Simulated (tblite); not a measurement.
**C$_{8}$H$_{14}$N (charge +1): frequency calculation**

- system: C$_{8}$H$_{14}$N, charge +1
- method: GFN2-xTB harmonic vibrations, gas phase (tblite 0.8.0)

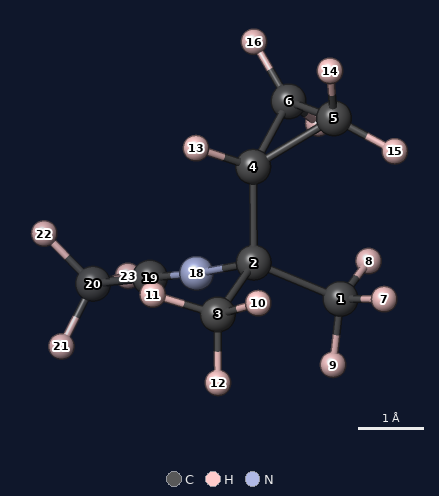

Figure 1. The structure as given in the input (ball-and-stick view, seen at a tilt; atoms are numbered from 1 in the order of the input). Bond lengths as drawn: C–C 1.40 to 1.53 Å, C–H 1.08 to 1.09 Å and C–N 1.15 to 1.41 Å.

## The input
```
{"job": {"kind": "ir", "xc": "GFN2-xTB", "basis": "xTB"}, "charge": 1, "multiplicity": 1}
C     -0.642996     0.968150    -1.118923
C     -0.670455     0.309096     0.260407
C     -1.849598    -0.661455     0.371537
C      0.628559    -0.373577     0.680368
C      1.666115    -0.800250    -0.317802
C      1.952885     0.334135     0.611397
H     -0.604263     0.195769    -1.880827
H      0.215804     1.623233    -1.235781
H     -1.549584     1.548375    -1.275492
H     -1.667564    -1.503743    -0.289810
H     -1.954598    -1.039178     1.385612
H     -2.778729    -0.181867     0.074738
H      0.480830    -1.030853     1.529038
H      2.155017    -1.745777    -0.144745
H      1.516105    -0.581524    -1.361622
H      2.650468     0.179343     1.419102
H      1.988385     1.332528     0.202801
N     -0.883660     1.340303     1.201025
C     -0.993319     2.169735     1.989785
C     -1.141069     3.184657     2.949040
H     -2.200198     3.397910     3.112180
H     -0.691748     2.869038     3.893561
H     -0.644841     4.096224     2.607642
```

The first line tells a small driver script what to run in tblite; the rest is the geometry in Å.

Run on 1 CPU thread, shared host.

Launched with:
```bash
OMP_NUM_THREADS=1 python <driver script> task.json out
```

## Log
```
mode    cm-1     km/mol
  1     -13.0      0.02
  2      48.8      2.46
  3      80.5      4.14
  4      97.8      3.13
  5     195.7      0.19
  6     220.3      0.22
  7     249.7      0.13
  8     267.7      0.99
  9     301.6      0.27
 10     312.1      0.13
 11     344.0      0.74
 12     364.2      1.36
 13     397.3      3.42
 14     452.7      3.20
 15     505.2      1.61
 16     665.8      0.18
 17     780.1      0.87
 18     802.4      1.44
 19     865.9      3.02
 20     937.7      2.90
 21     956.2      9.53
 22     958.7     21.58
 23     960.8     24.30
 24     995.5      2.81
 25    1000.7      2.08
 26    1018.5      2.81
 27    1056.4     12.09
 28    1080.1     10.50
 29    1085.8     60.51
 30    1088.2     25.59
 31    1097.5     21.85
 32    1147.8      0.22
 33    1166.3      4.72
 34    1169.2      4.76
 35    1220.1      3.87
 36    1279.1      2.86
 37    1343.6     38.01
 38    1344.2     38.05
 39    1348.3    144.27
 40    1364.1      6.32
 41    1396.6     19.26
 42    1411.4     15.28
 43    1433.5      2.00
 44    1465.8      0.54
 45    1466.5      6.53
 46    1479.0     14.99
 47    1482.6     17.91
 48    1489.0      4.13
 49    2419.8    159.02
 50    2985.0     17.36
 51    2985.6     17.97
 52    2995.2     38.26
 53    3047.7      4.58
 54    3050.8      1.30
 55    3054.2     15.94
 56    3055.8     15.45
 57    3061.0      8.13
 58    3067.6      0.52
 59    3073.4      0.46
 60    3097.1     15.74
 61    3111.3      4.80
 62    3115.9      6.68
 63    3134.3     14.50
ZPE 523.144  H(298)-E 555.592  G(298)-E 428.262 kJ/mol  S 427.07 J/(mol K)
```

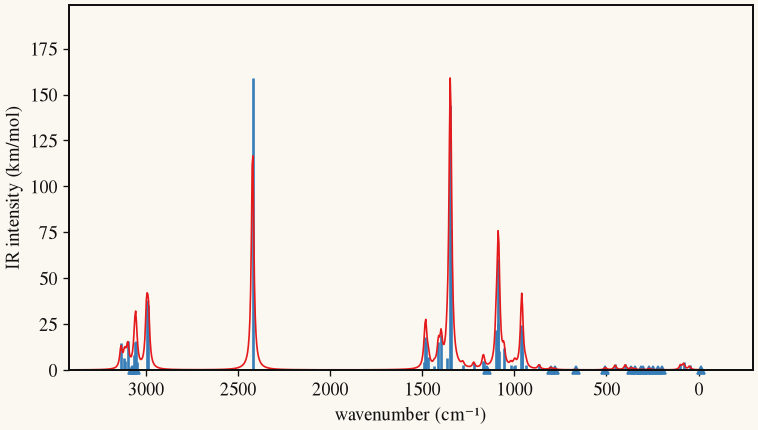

Figure 2. Harmonic infrared spectrum, unscaled: sticks (degenerate modes added up, dark ones marked on the axis) with a Lorentzian envelope of 16 cm⁻¹ full width, scaled to the tallest stick; imaginary modes are drawn at negative wavenumbers. 63 modes from 13i to 3134 cm⁻¹, 1 imaginary beyond 8i (13i cm⁻¹): not a clean minimum; so soft a mode can be a shallow saddle, an incomplete relaxation or noise of the force constants. The strongest line is at 2420 cm⁻¹ (159 km/mol).

## Summary

| quantity | value |
| --- | --- |
| outcome | converged |
| total energy | −727.3546 eV |
| zero-point energy | 125.0340 kcal/mol |
| wall time | 0.82 s |
| peak memory | 0.49 GiB |

Hardware used: one thread of Arm Neoverse V2. The machine was shared with other jobs.
